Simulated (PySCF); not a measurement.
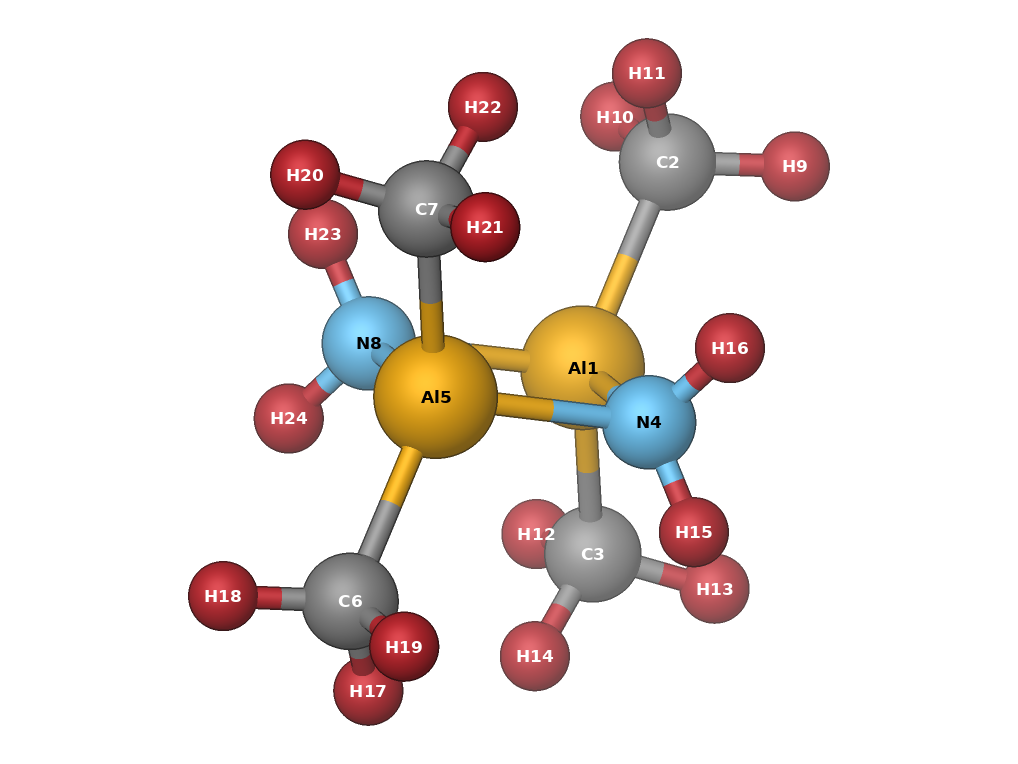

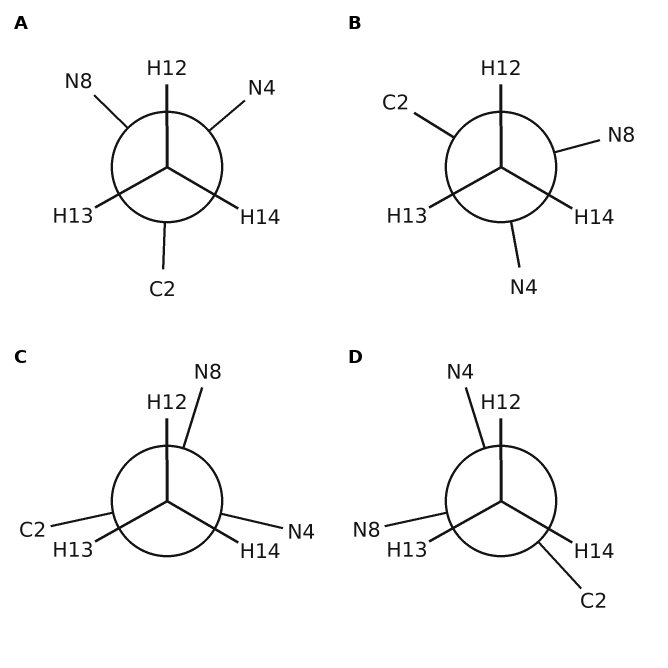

Distant atoms are faded towards the background colour. Bonds that would overlap in a projection are set slightly apart. Computed geometry: PBE0-D3(BJ)/def2-SVP optimisation. No frequency run is at hand to confirm it as a minimum.

> Which Newman projection shows the view along C3–Al1, with C3 in front?

B. The torsion angle H12–C3–Al1–N4 is 169°, antiperiplanar (anti).

The PBE0-D3(BJ)/def2-SVP geometry optimisation behind this (24 atoms in its input) took 98 s of wall time on 2 threads of AMD EPYC 9R45, with a peak memory of 0.97 GiB. The host was shared with other jobs, which can slow a run.
